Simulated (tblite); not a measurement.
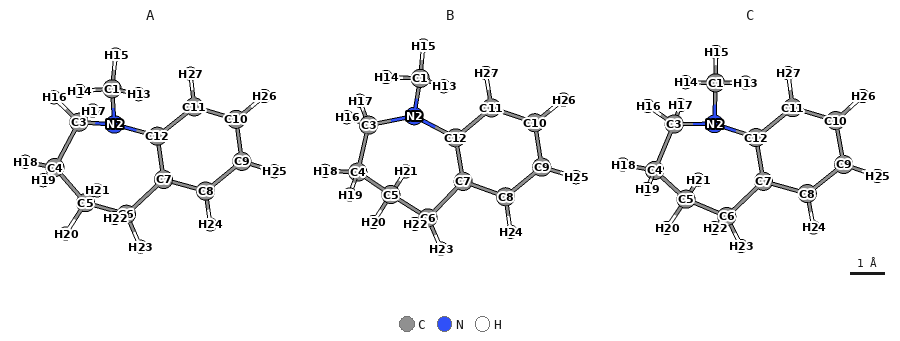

3 geometries from one relaxation of C₁₁H₁₅N, in shuffled order. The picture is a ball-and-stick view, seen at a tilt.

These are results of GFN2-xTB geometry optimisation, gas phase in tblite 0.8.0, not measurements. 

**Put them in the order of the run, from the start to the converged end.**

B, C, A. They are steps 0, 31, 98, at +28.9 kcal/mol, +3.03 kcal/mol relative to the last. Over 98 geometry steps the energy falls by 28.9 kcal/mol. H17 moves most after the best rigid fit: 1.13 Å. Largest moves by element: H 1.13 Å, C 0.50 Å, N 0.37 Å. Some distances before and after: C3–C4 1.484 → 1.528 Å, C1–H14 1.134 → 1.091 Å, N2–C3 1.426 → 1.456 Å, C7–C12 1.373 → 1.403 Å. Among the angles between lasting bonds that change: C3–N2–C12 131.1° → 115.0°, N2–C12–C11 110.2° → 122.4°, N2–C12–C7 129.5° → 118.6°. Groups turn about C3–C4 by about 30°.

The GFN2-xTB geometry optimisation behind this (27 atoms in its input) took 1.3 s of wall time on 2 threads of AMD EPYC 7B13, with a peak memory of 0.18 GiB. The host was shared with other jobs.
